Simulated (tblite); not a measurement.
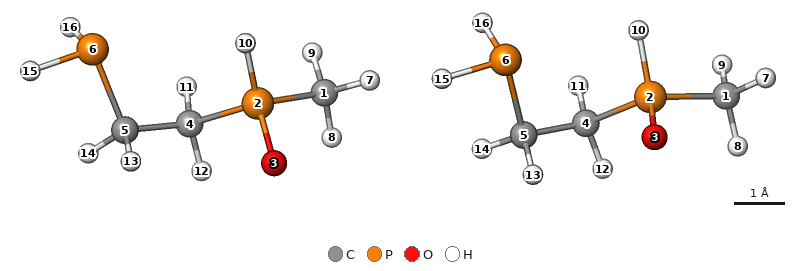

Two geometries of C$_{3}$H$_{10}$OP$_{2}$, drawn at one scale. One is the start of a relaxation, the other its converged end. A ball-and-stick model, seen at a tilt.

Method: GFN2-xTB geometry optimisation, gas phase (tblite). 

Q: Which one is relaxed?

A: The right one is the relaxed one. Over 92 geometry steps the energy falls by 0.362 eV. O3 moves most after the best rigid fit: 0.70 Å. By element the largest moves are O 0.70 Å, H 0.65 Å, P 0.47 Å, C 0.20 Å. Among the contacts that change: P2–P6 3.538 → 3.104 Å, P2–O3 1.521 → 1.462 Å, P2–H10 1.420 → 1.392 Å, P6–H15 1.410 → 1.394 Å. Among the angles between lasting bonds that change: C1–P2–H10 109.9° → 102.7°, C1–P2–O3 107.6° → 113.8°, C4–P2–H10 110.4° → 105.0°. Groups turn about P2–C4 by about 20°.
